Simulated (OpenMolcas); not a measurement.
**CuOH (SMILES [OH][Cu]): levels of theory compared**

Wanted: a comparison of 4 runs (PBE0/def2-SVP, TPSSh/def2-SVP, BLYP/def2-TZVP, BP86/pcseg-2) of CuOH. 

The calculation is run with OpenMolcas 26.06.

3 further runs of the same task are left out: 3 set aside as unsound or not needed.

### Step 1. Starting point

The species is CuOH (3 atoms), meant as a singlet with charge 0. SMILES: `[OH][Cu]`. Geometry: a GFN2-xTB relaxation, a rough one for these elements and not checked as a minimum.

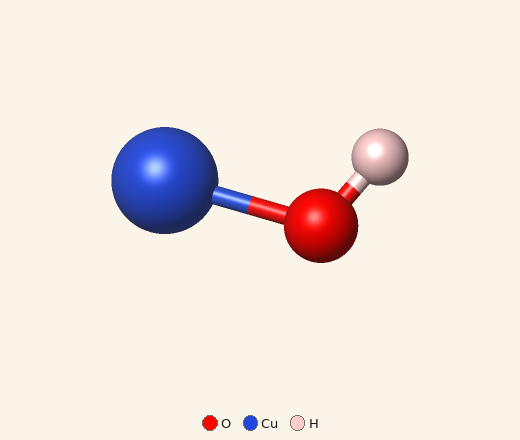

Viewed from a chosen angle; oxygen red, copper blue, hydrogen pink.

### Step 2. Energy and forces at PBE0/def2-SVP (run 1)

File mol.input:

```
&GATEWAY
 BASLIB=$CurrDir
 COORD
 3
 bohr
 O     -0.58213013    -0.73189093    -0.41228155
 Cu     2.18531709     0.02515225     1.20358547
 H     -1.60318695     0.70673867    -0.79130392
 BASIS=def2-SVP
 GROUP=NoSym

&SEWARD
 GRIDINPUT
 Grid=UltraFine
 End of Grid

&SCF
 KSDFT=PBE0
 THRESHOLDS=1e-10 1e-07 1e-07 1e-05
 PRORBITALS=0

&ALASKA
```

The basis set def2-SVP is read from a file made from the Basis Set Exchange's data (not shown).

Command:

```console
$ export MOLCAS_MEM=1860
$ pymolcas mol.input > mol.log
```

The program printed:

```text
--- Start Module: gateway ---
[...]
--- Stop Module: gateway /rc=_RC_ALL_IS_WELL_ ---
[...]
      Basis functions           50
[...]
--- Start Module: scf ---
[...]
       Convergence after  16 Iterations
[...]
::    Total KS-DFT energy                           -1715.6883334029
[...]
      Total spin, S                                     0.0000000000
[...]
      Total electronic charge=   38.000000
      Total            charge=   -0.000000
[...]
      Dipole Moment (debye):
      Origin of the operator (angstrom)=    0.8381   -0.0623    0.4525
                   X=  2.7988E+00               Y=  1.8542E+00               Z=  1.7718E+00           Total=  3.7961E+00
      Quadrupole Moment (debye*angstrom):
[...]
--- Stop Module: scf /rc=_RC_ALL_IS_WELL_ ---
[...]
--- Start Module: alaska ---
[...]
 *              Molecular gradients               *
 **************************************************
  Irreducible representation: a
 ------------------------------------------------------------------------------------------
                              X                       Y                       Z
 ------------------------------------------------------------------------------------------
  O1                5.80995358370373E-03    1.30559819542331E-02    4.84177483471626E-03
  CU2              -8.88970530904842E-03   -4.12571284951646E-03   -5.40467095513542E-03
  H3                3.07975172532959E-03   -8.93026910470063E-03    5.62896120446021E-04
 ------------------------------------------------------------------------------------------
--- Stop Module: alaska /rc=_RC_ALL_IS_WELL_ ---
[...]
```

Run time: 6.9 s. Hardware: 1 thread of Arm Neoverse V2, shared host; peak memory 0.38 GiB.

### Step 3. Energy and forces at TPSSh/def2-SVP (run 2)

File mol.input:

```
&gateway
  baslib = $CurrDir
  coord
  3
  bohr
  O     -0.58213013    -0.73189093    -0.41228155
  Cu     2.18531709     0.02515225     1.20358547
  H     -1.60318695     0.70673867    -0.79130392
  basis = def2-SVP
  group = NoSym

&seward
  gridinput
  Grid=UltraFine
  End of Grid

&scf
  ksdft = HYB_MGGA_XC_TPSSH
  thresholds = 1e-10 1e-07 1e-07 1e-05
  prorbitals = 1 2

&alaska
```

The basis set def2-SVP is read from a file made from the Basis Set Exchange's data (not shown).

Command:

```console
$ export MOLCAS_MEM=1860
$ pymolcas mol.input > mol.log
```

The program printed:

```text
--- Start Module: gateway ---
[...]
--- Stop Module: gateway /rc=_RC_ALL_IS_WELL_ ---
[...]
      Basis functions           50
[...]
--- Start Module: scf ---
[...]
       Convergence after  18 Iterations
[...]
::    Total KS-DFT energy                           -1716.0164255798
[...]
      Total spin, S                                     0.0000000000
[...]
      Total electronic charge=   38.000000
      Total            charge=   -0.000000
[...]
      Dipole Moment (debye):
      Origin of the operator (angstrom)=    0.8381   -0.0623    0.4525
                   X=  2.5646E+00               Y=  1.7470E+00               Z=  1.6296E+00           Total=  3.5050E+00
      Quadrupole Moment (debye*angstrom):
[...]
--- Stop Module: scf /rc=_RC_ALL_IS_WELL_ ---
[...]
--- Start Module: alaska ---
[...]
 *              Molecular gradients               *
 **************************************************
  Irreducible representation: a
 ------------------------------------------------------------------------------------------
                              X                       Y                       Z
 ------------------------------------------------------------------------------------------
  O1                8.93527030907393E-04    1.91435255587482E-02    2.91064987810330E-03
  CU2              -7.33889367789331E-03   -4.17846217669826E-03   -4.55946977392863E-03
  H3                6.44536664696105E-03   -1.49650633820482E-02    1.64881989582244E-03
 ------------------------------------------------------------------------------------------
--- Stop Module: alaska /rc=_RC_ALL_IS_WELL_ ---
[...]
```

It took 10 s on 1 thread of Arm Neoverse V2, shared host; peak memory 0.38 GiB.

Run 3 isn't shown in full; the table further down has it.

### Step 4. Energy and gradient at BP86/pcseg-2 (run 4)

File job.inp:

```
&gateway
 baslib
 $CurrDir
 basisset
 O.pcseg-2....
 O1 -0.308050 -0.387300 -0.218170 angstrom
 End of Basis
 basisset
 Cu.pcseg-2....
 Cu2 1.156420 0.013310 0.636910 angstrom
 End of Basis
 basisset
 H.pcseg-2....
 H3 -0.848370 0.373990 -0.418740 angstrom
 End of Basis

&seward
 gridinput
 Grid=UltraFine
 End of Grid

&scf
 ksdft
 2
 1.0 GGA_X_B88
 1.0 GGA_C_P86
 thresholds
 1e-10 1e-07 1e-07 1e-05
 prorbitals
 1 2

&alaska
```

The basis set pcseg-2 is read from a file made from the Basis Set Exchange's data (not shown).

Command:

```console
$ export MOLCAS_MEM=1860
$ pymolcas job.inp > job.log
```

The program printed:

```text
--- Start Module: gateway ---
[...]
--- Stop Module: gateway /rc=_RC_ALL_IS_WELL_ ---
[...]
      Basis functions          100
[...]
--- Start Module: scf ---
[...]
       Convergence after  21 Iterations
[...]
::    Total KS-DFT energy                           -1716.6793571832
[...]
      Total spin, S                                     0.0000000000
[...]
      Total electronic charge=   38.000000
      Total            charge=   -0.000000
[...]
      Dipole Moment (debye):
      Origin of the operator (angstrom)=    0.8381   -0.0623    0.4525
                   X=  2.3207E+00               Y=  1.6680E+00               Z=  1.4856E+00           Total=  3.2210E+00
      Quadrupole Moment (debye*angstrom):
[...]
--- Stop Module: scf /rc=_RC_ALL_IS_WELL_ ---
[...]
--- Start Module: alaska ---
[...]
 *              Molecular gradients               *
 **************************************************
  Irreducible representation: a
 ------------------------------------------------------------------------------------------
                              X                       Y                       Z
 ------------------------------------------------------------------------------------------
  O1                3.81632418757150E-03    2.04660773884431E-02    4.68333434285739E-03
  CU2              -1.12463459391563E-02   -4.94183701339068E-03   -6.80234785843403E-03
  H3                7.43002175160168E-03   -1.55242403750764E-02    2.11901351556332E-03
 ------------------------------------------------------------------------------------------
--- Stop Module: alaska /rc=_RC_ALL_IS_WELL_ ---
[...]
```

It took 28 s on 1 thread of Arm Neoverse V2, shared host; peak memory 0.56 GiB.

### Step 5. The series

```tsv
run	level	energy (Eh)	dipole moment (D)	HOMO energy (eV)	LUMO energy (eV)	wall time
1	PBE0/def2-SVP	-1715.688333	3.80	-6.04	-2.00	6.9 s
2	TPSSh/def2-SVP	-1716.016426	3.50	-5.07	-2.36	10 s
3	BLYP/def2-TZVP	-1716.457258	3.09	-5.08	-3.51	16 s
4	BP86/pcseg-2	-1716.679357	3.22	-5.23	-3.43	28 s
```

### Step 6. What came out

```
                       quantity           value
            run 4: total energy  -1716.67936 Eh
           run 4: dipole moment          3.22 D
             run 4: HOMO energy        -5.23 eV
             run 4: LUMO energy        -3.43 eV
           run 4: HOMO–LUMO gap         1.80 eV
run 4: largest force on an atom      1.097 eV/Å
```

The dipole moment (its size) runs from 3.09 D (BLYP/def2-TZVP) to 3.80 D (PBE0/def2-SVP). The two ends differ in method and basis. The HOMO–LUMO gap runs from 1.57 eV (BLYP/def2-TZVP) to 4.04 eV (PBE0/def2-SVP). Totals of different functionals can't be ranked against each other. All runs together took 61 s, the longest 28 s.
